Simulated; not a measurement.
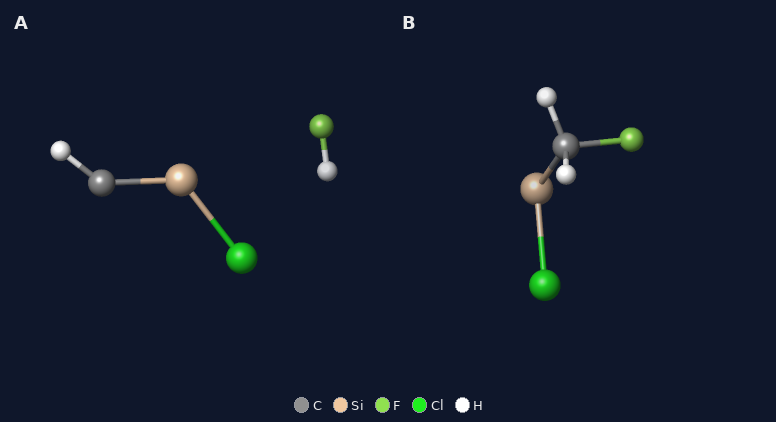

2 stationary structures of one formula. Geometries: PBE0-D4/def2-TZVP. Electronic energies: RHF-CCSD(T) (frozen core)/def2-TZVPP, without zero-point energy. No frequency run is at hand to confirm each as a minimum.

> Which structure is the most stable?

B is lowest (C1); A lies 2.162 eV above it (Cs).

Give E(B) − E(A) in eV at these levels too: B3LYP-D4/def2-TZVPP; r2SCAN-D4/def2-TZVPP; ωB97M-V/def2-TZVPP; PBE-D4/def2-TZVPP; PBE0-D4/def2-TZVPP; PBE0-D4/def2-TZVP; RHF-CCSD(T) (frozen core)/def2-TZVPP.

```json
{"level": "B3LYP-D4/def2-TZVPP", "E(B) − E(A) (eV)": "−2.533"}
{"level": "r2SCAN-D4/def2-TZVPP", "E(B) − E(A) (eV)": "−2.429"}
{"level": "ωB97M-V/def2-TZVPP", "E(B) − E(A) (eV)": "−2.748"}
{"level": "PBE-D4/def2-TZVPP", "E(B) − E(A) (eV)": "−2.398"}
{"level": "PBE0-D4/def2-TZVPP", "E(B) − E(A) (eV)": "−2.652"}
{"level": "PBE0-D4/def2-TZVP", "E(B) − E(A) (eV)": "−2.703"}
{"level": "RHF-CCSD(T) (frozen core)/def2-TZVPP", "E(B) − E(A) (eV)": "−2.162"}
```

Run times: 14 timed runs behind this (inputs of 6 atoms) needed 3 s to 1.7 min of wall time each (median 5.3 s), on 2 threads of Intel Xeon Platinum 8175M. The hosts were shared with other jobs. The program was a development build.
